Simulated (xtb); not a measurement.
# CH3BF3Si (SMILES C[B][Si](F)(F)F) at GFN2-xTB

Aim: a single-point energy of CH3BF3Si. 

The calculation is run with xtb 6.7.1 later snapshot.

5 further runs of the same task are left out: 5 set aside as unsound or not needed.

## Step 1: Starting point

The species is CH3BF3Si (9 atoms), meant as a doublet with charge 0. As SMILES, `C[B][Si](F)(F)F`. Geometry: relaxed at GFN2-xTB.

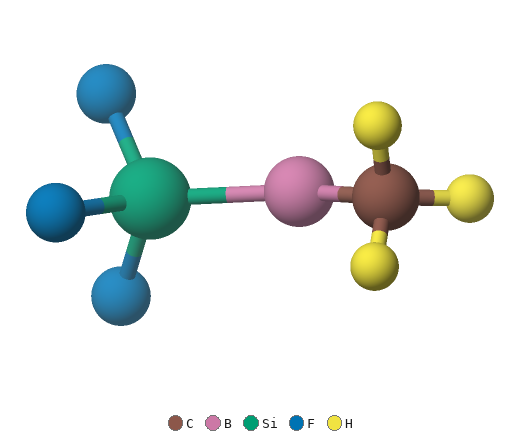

The structure, seen from a chosen angle (carbon brown, boron pink, silicon teal, fluorine blue, hydrogen yellow).

## Step 2: The energy at GFN2-xTB

The input, .CHRG:

```
0
```

The input, .UHF:

```
1
```

The input, xcontrol:

```
$scc
   broydamp=0.02
$end
```

The input, start.xyz:

```xyz
9
start
C      0.273540    -1.393790     0.994380
B      0.228440    -0.489530    -0.242150
Si    -0.227650     1.204280    -0.955390
F     -1.352860     1.127180    -2.091950
F      0.992240     1.946820    -1.679050
F     -0.802150     2.424760    -0.077260
H      1.021990    -0.994770     1.685740
H      0.536890    -2.438420     0.819920
H     -0.670440    -1.386530     1.545750
```

On the command line:

```
xtb start.xyz --input xcontrol --scc --gfn 2 > xtb.out
```

The log of the run:

```text
* xtb version 6.7.1
[...]
          :  # basis functions                  33          :
[...]
          :  # electrons                        35          :
[...]
          :  Hamiltonian                  GFN2-xTB          :
[...]
          :  net charge                          0          :
          :  unpaired electrons                  1          :
[...]
   *** convergence criteria satisfied after 23 iterations ***
[...]
         ::                     SUMMARY                     ::
         :::::::::::::::::::::::::::::::::::::::::::::::::::::
         :: total energy             -20.915095641022 Eh    ::
         :: gradient norm              0.000601151781 Eh/a0 ::
         :: HOMO-LUMO gap              0.436393508580 eV    ::
         ::.................................................::
         :: SCC energy               -21.031678329645 Eh    ::
         :: -> isotropic ES            0.064534788079 Eh    ::
         :: -> anisotropic ES         -0.002176084242 Eh    ::
         :: -> anisotropic XC         -0.004711623882 Eh    ::
         :: -> dispersion             -0.004529716036 Eh    ::
         :: repulsion energy           0.116582688623 Eh    ::
         :: add. restraining           0.000000000000 Eh    ::
         :: total charge              -0.000000000000 e     ::
         :::::::::::::::::::::::::::::::::::::::::::::::::::::
[...]
        18        0.9998           -0.3240529              -8.8179 (HOMO)
        19        0.0002           -0.3080158              -8.3815 (LUMO)
[...]
     #   Z          covCN         q      C6AA      α(0)
     1   6          3.676    -0.194    24.567     7.102
     2   5          1.853     0.165    38.961    13.146
     3  14          3.065     0.623   157.134    27.157
     4   9          0.705    -0.279    12.093     4.106
     5   9          0.705    -0.279    12.091     4.106
     6   9          0.705    -0.267    11.966     4.084
     7   1          0.924     0.086     1.918     2.166
     8   1          0.924     0.067     2.124     2.279
     9   1          0.924     0.078     2.005     2.214
[...]
     #   Z sym  total        # sym  WBO       # sym  WBO       # sym  WBO
 ---------------------------------------------------------------------------
     1   6      3.980 --     2      1.173     8      0.957     9      0.930
                             7      0.917
     2   5      2.549 --     1      1.173     3      1.083
     3  14      4.276 --     2      1.083     6      1.063     4      1.060
                             5      1.060
     4   9      1.175 --     3      1.060
     5   9      1.175 --     3      1.060
     6   9      1.191 --     3      1.063
     7   1      0.993 --     1      0.917
     8   1      0.995 --     1      0.957
     9   1      0.994 --     1      0.930
 ---------------------------------------------------------------------------
[...]
molecular dipole:
                 x           y           z       tot (Debye)
 q only:        0.434      -1.740       1.065
   full:        0.410      -1.759       1.289       5.639
molecular quadrupole (traceless):
[...]
          | TOTAL ENERGY              -20.915095641022 Eh   |
          | GRADIENT NORM               0.000601151781 Eh/α |
          | HOMO-LUMO GAP               0.436393508580 eV   |
           -------------------------------------------------
[...]
```

Standard error:

```text
normal termination of xtb
```

Wall time 0.034 s (1 thread of Arm Neoverse N1, shared host).

## Step 3: Summary of results

At GFN2-xTB:

| quantity | value |
| --- | --- |
| total energy | -20.91510 Eh |
| dipole moment | 5.64 D |
| HOMO energy (partly filled) | -8.82 eV |
| LUMO energy | -8.38 eV |
| dispersion energy | -11.89 kJ/mol |
| mean polarisability (D4 model) | 66.4 bohr³ |

**Reading.** Mulliken charges run from -0.28 on F4 to +0.62 on Si3.
